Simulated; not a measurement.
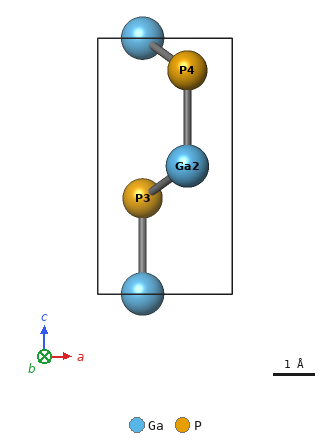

The structure (ball-and-stick view of the cell of the calculation, along the b axis; atoms are numbered from 1 in the order of the input). An atom can appear more than once, as a periodic image. Near neighbours in the periodic cell (some may lie outside the picture): Ga has 4 P at 2.36 to 2.37 Å; P has 4 Ga at 2.36 to 2.37 Å.

# GaP: single-point calculation

The run: single-point calculation of GaP (P6₃mc, 4 atoms in the cell). Method and program: independent-particle optics of PBE bands, plane waves, PAW, no spin polarisation.

The structure was built on a prototype by a generator. The geometry comes from this level: r2SCAN. Figures and captions count atoms from 1; the log counts them from 0 in places.

## Input file
```yaml
crystal:
  lattice:
    - [3.8421141791, 0.0, 0.0]
    - [-1.9210570896, 3.3273684833, 0.0]
    - [0.0, 0.0, 6.3369870885]
  atoms:
    - { symbol: Ga, position: [0.3333333333, 0.6666666667, 0.0005908128] }
    - { symbol: Ga, position: [0.6666666667, 0.3333333333, 0.5005908128] }
    - { symbol: P, position: [0.3333333333, 0.6666666667, 0.3744091872] }
    - { symbol: P, position: [0.6666666667, 0.3333333333, 0.8744091872] }
kpoints:
  mp_grid: { grid: [6, 6, 4] }
hamiltonian:
  xc: pbe
scf:
  occupations: { method: fixed }
output:
  optics:
    e_range: [0, 13]
    de: 0.05
    sigma: 0.1
    bands: { spectra_wanted_up_to: 13 }
  write_density: true
  write_potential: true
  elf: true
  volumetric_format: npy
```

Run on 4 threads of Arm Neoverse V1, 24 GiB of memory available, shared host.

Run as:
```bash
dft run input.yaml --threads 4 --pin off --max-ram 3686MiB --backend cpu --events-out ev --progress --plain --runs-dir out
```

## Log
```
Engine: dft, aarch64-unknown-linux-gnu
Pseudopotentials: kind: paw
Pseudopotential: Ga, paw, valence charge 13, recommended cutoff 420 eV (normal), Ga.paw
Pseudopotential: P, paw, valence charge 5, recommended cutoff 420 eV (normal), P.paw
Functional definition: PBE
  parameter kappa = 0.804
  parameter beta = 0.06672455060314922
  exchange = pbe_x(kappa = kappa, mu = beta*pi^2/3)
  correlation = pbe_c(beta = beta)
Crystal: 4 atoms, lattice volume = 81.013 Å³
Basis set: ecut = 420 eV, 1581 PW (Γ)
Bands: 22, of which v1, the nominal top of the filled ones, is band 18 counted from 1 (17 counted from 0)
Symmetry: 12 space group operations
Space group: P63mc (ITA 186), of the structure as read, at distance tolerance 4.3e-5 Å
k-points: 21 of 144 (time reversal used)
Non-local potential: Ga, projectors of the file, l = 0: 2, l = 1: 2, l = 2: 3, l = 3: 1
Non-local potential: P, projectors of the file, l = 0: 2, l = 1: 2, l = 2: 2
PAW form: soft (Blöchl's): semilocal exchange-correlation on the pseudo side does not see the compensation charge
PAW one-centre angular grid: Ga, 590 points (default); XC on 64 Gauss nodes
PAW one-centre angular grid: P, 110 points (default); XC on 64 Gauss nodes
Initial density: superposition of atomic densities (neutral atoms: chi_scale 0, normalization atom), corrected by the library's trained network
Initial wavefunctions: pseudopotential atomic-orbital guess
Functional: x = pbe(κ = 0.804, μ = 0.2195149727645171), c = pbe(β = 0.06672455060314922)
SCF iter   1: F=—  HF=-9079.050926 eV  |F-HF|=—  |Δ(HF+E_count)|=         —  Δρ=1.34e-3  dr2=1.90e-3  ethr=1.77e-3  ⟨swp⟩=5.2  Hψ=1959  notcnv=0  defer=40
preconditioner: auto → Resta (q_TF=auto, 2.383 Å⁻¹)  ε∞=4.2  [insulator: Δε(μ)=1.361 eV  Ē_g=13.919 eV  n_scr=22 (ndim 8)  ℏωp=24.8 eV  f_vac=0.022  ε∞_Penn≈4.2]
SCF iter   2: F=—  HF=-9079.047776 eV  |F-HF|=—  |Δ(HF+E_count)|=   3.15e-3  Δρ=8.74e-4  dr2=4.43e-4  ethr=5.28e-6  ⟨swp⟩=3.0  Hψ=1124  notcnv=0  defer=41
SCF iter   3: F=—  HF=-9079.047659 eV  |F-HF|=—  |Δ(HF+E_count)|=   1.18e-4  Δρ=3.67e-4  dr2=1.30e-4  ethr=1.23e-6  ⟨swp⟩=2.0  Hψ=879  notcnv=0  defer=40
SCF iter   4: F=—  HF=-9079.047722 eV  |F-HF|=—  |Δ(HF+E_count)|=   6.30e-5  Δρ=1.35e-4  dr2=1.80e-5  ethr=3.60e-7  ⟨swp⟩=2.0  Hψ=614  notcnv=0  defer=37
SCF iter   5: F=—  HF=-9079.047732 eV  |F-HF|=—  |Δ(HF+E_count)|=   1.02e-5  Δρ=4.33e-5  dr2=1.56e-6  ethr=5.01e-8  ⟨swp⟩=2.2  Hψ=798  notcnv=0  defer=34
SCF iter   6: F=—  HF=-9079.047735 eV  |F-HF|=—  |Δ(HF+E_count)|=   3.10e-6  Δρ=7.76e-6  dr2=3.20e-8  ethr=4.34e-9  ⟨swp⟩=2.5  Hψ=809  notcnv=0  defer=33
SCF iter   7: F=—  HF=-9079.047735 eV  |F-HF|=—  |Δ(HF+E_count)|=   2.47e-8  Δρ=7.77e-7  dr2=6.06e-10  ethr=8.89e-11  ⟨swp⟩=2.0  Hψ=840  notcnv=0  defer=33
SCF iter   8: F=—  HF=-9079.047735 eV  |F-HF|=—  |Δ(HF+E_count)|=   1.67e-9  Δρ=3.33e-7  dr2=8.42e-11  ethr=1.68e-12  ⟨swp⟩=2.3  Hψ=846  notcnv=0  defer=33
SCF iter   9: F=-9079.047735 eV  HF=-9079.047735 eV  |F-HF|=1.09e-11  |Δ(HF+E_count)|=  9.46e-11  Δρ=8.90e-8  dr2=4.81e-12  ethr=1.00e-12  ⟨swp⟩=6.7  Hψ=2375  notcnv=0
SCF 1 converged in 9 iterations: F = -9079.047735 eV  dr2 = 4.81e-12
  greatest PAW one-centre occupation: 0.994 electrons in one spin orbital (limit 2), on the Ga atom at site 1 (counted from 0), in its partial waves of l = 2
```

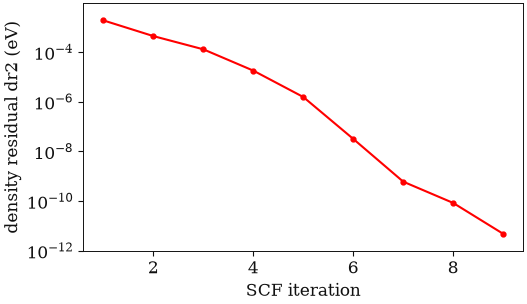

Convergence of the self-consistent field: density residual dr2 against the SCF iteration. The residual falls at every step.

```
NSCF: frozen V_eff on 21 k-points
Optics k sum: 0 of 21 k-points
Optics k sum: 2 of 21 k-points
Optics k sum: 3 of 21 k-points
Optics k sum: 4 of 21 k-points
Optics k sum: 5 of 21 k-points
Optics k sum: 6 of 21 k-points
Optics k sum: 7 of 21 k-points
Optics k sum: 8 of 21 k-points
Optics k sum: 9 of 21 k-points
Optics k sum: 10 of 21 k-points
Optics k sum: 11 of 21 k-points
Optics k sum: 12 of 21 k-points
Optics k sum: 13 of 21 k-points
Optics k sum: 14 of 21 k-points
Optics k sum: 15 of 21 k-points
Optics k sum: 16 of 21 k-points
Optics k sum: 17 of 21 k-points
Optics k sum: 18 of 21 k-points
Optics k sum: 19 of 21 k-points
Optics k sum: 20 of 21 k-points
Optics k sum: 21 of 21 k-points
Optics k sum: 0 of 21 k-points
Optics k sum: 2 of 21 k-points
Optics k sum: 3 of 21 k-points
Optics k sum: 4 of 21 k-points
Optics k sum: 5 of 21 k-points
Optics k sum: 6 of 21 k-points
Optics k sum: 7 of 21 k-points
Optics k sum: 8 of 21 k-points
Optics k sum: 9 of 21 k-points
Optics k sum: 10 of 21 k-points
Optics k sum: 11 of 21 k-points
Optics k sum: 12 of 21 k-points
Optics k sum: 13 of 21 k-points
Optics k sum: 14 of 21 k-points
Optics k sum: 15 of 21 k-points
Optics k sum: 16 of 21 k-points
Optics k sum: 17 of 21 k-points
Optics k sum: 18 of 21 k-points
Optics k sum: 19 of 21 k-points
Optics k sum: 20 of 21 k-points
Optics k sum: 21 of 21 k-points
output.optics: what the bands over the 44 summed would add to eps1, eps2 and the energy-loss function is held between a lower and an upper bound (7 Lanczos steps). eps1, eps2 and their loss function (loss_summed_bands) are given on every row as the summed bands alone make them. Along an axis, on a row where the two bounds hold the loss function to about 1 % of the greater of itself and 0.5 % of |1/eps|, its cell (loss_completed) is given, with the completed eps1 and eps2 that it is formed of (a cell that is left empty reads nan in the table and null in the record). The two bounds hold it so along every axis on all 261 rows up to 13.000 eV. The run works to bound the rows up to 13.000 eV and no higher ones: a peak of the loss function over that energy may be left empty with no warning. To have the run work for it, set output.optics.bands.spectra_wanted_up_to to a higher energy. perfect_screening_sum, loss_f_sum_n_eff and, beside carriers, perfect_screening_limit are those of loss_summed_bands: over the bounded function the two sums would run over rows that are not all bounded, and lack what the bands left out lay past the top of the energy grid. Bounded is said of the bands left out alone, which are those that the basis at basis.ecutwfc holds: it says nothing of that cutoff, of the k-point mesh, of what the sum inside its cells errs by (eps2_relative_error), of the factors of all_electron_strengths, nor of how far the SCF is converged. The bands left out are taken at the k-points, and what their mean over the points' cells stands off that by is in neither bound: the run's estimate of it, which the test of a row counts in, is 0.01 % of |eps| at the most among the values given; where the mean stood off by over 0.5 % the points' spread read 0.1 to 3 times that
SCF converged after 9 iterations
Free energy (F): -9079.047735 eV
Harris-Foulkes:  -9079.047735 eV  (|F-HF|=1.09e-11)
Internal energy: -9079.047735 eV  (E = F + TS)
E sigma→0 (E₀):  -9079.047735 eV
Fermi energy:    7.181259 eV
--- Per-component energies (eV) ---
  E_band       = -116.723412
  E_kinetic    = 372.687076
  E_local      = -4406.843731  (includes V_loc(G=0)·N_el)
  E_nonlocal   = 917.789203
  E_hartree    = 2037.977560
  E_xc         = -261.537932
  E_vxc        = -238.040762  (∫ρ·V_xc dr)
  E_paw        = -5116.911170  (= ΣΔE_a)
  E_vpaw       = -838.270268  (= ΣTr[D̂ρ^β])
  E_aug_tail   = -0.000205  (compensation charges beyond the density's cutoff)
  E_ewald      = -2622.208537
  E_smearing   = -0.000000  (= −TS)
  E_closure    = 0.000000  (closes the sum)
  Σ components = -9079.047735   (vs F -9079.047735, Δ=0.00e0)
--- Band table (eV; the first three rows and the last of 21) ---
  k-point 0: bands = ["-7.5397", "-7.4572", "-7.4521", "-7.4521", "-7.4376", "-7.4376", "-7.3674", "-7.3674", "-7.3472", "-7.3472", "-5.4185", "-3.3699", "0.4316", "5.9413", "5.9413", "6.9946", "7.1813", "7.1813", "8.5494", "9.0133", "10.8292", "10.8292"]
  k-point 1: bands = ["-7.5284", "-7.4703", "-7.4504", "-7.4504", "-7.4402", "-7.4402", "-7.3640", "-7.3640", "-7.3497", "-7.3497", "-5.2186", "-3.8562", "1.2874", "5.3753", "6.0877", "6.0877", "6.9512", "6.9512", "8.7504", "9.8819", "11.0404", "11.0404"]
  k-point 2: bands = ["-7.5002", "-7.5002", "-7.4458", "-7.4458", "-7.4458", "-7.4458", "-7.3564", "-7.3564", "-7.3564", "-7.3564", "-4.6504", "-4.6504", "3.1572", "3.1572", "6.4803", "6.4803", "6.4803", "6.4803", "9.3213", "9.3213", "11.5937", "11.5937"]
  k-point 20: bands = ["-7.5510", "-7.5510", "-7.4175", "-7.4175", "-7.4139", "-7.4139", "-7.3612", "-7.3612", "-7.3593", "-7.3593", "-2.6286", "-2.6286", "0.4868", "0.4868", "3.2219", "3.2219", "5.4333", "5.4333", "9.6489", "9.6489", "11.9872", "11.9872"]
```

## Key numbers

```csv
quantity,value
outcome,converged
space group (tolerance 0.01 Å),P6₃mc (186)
electrons treated,36
free energy,−9079.0477 eV
Fermi energy,7.181 eV
gap on the k-point mesh,1.37 eV
wall time,30 s (CPU time 1.9 min)
peak memory,0.68 GiB
```
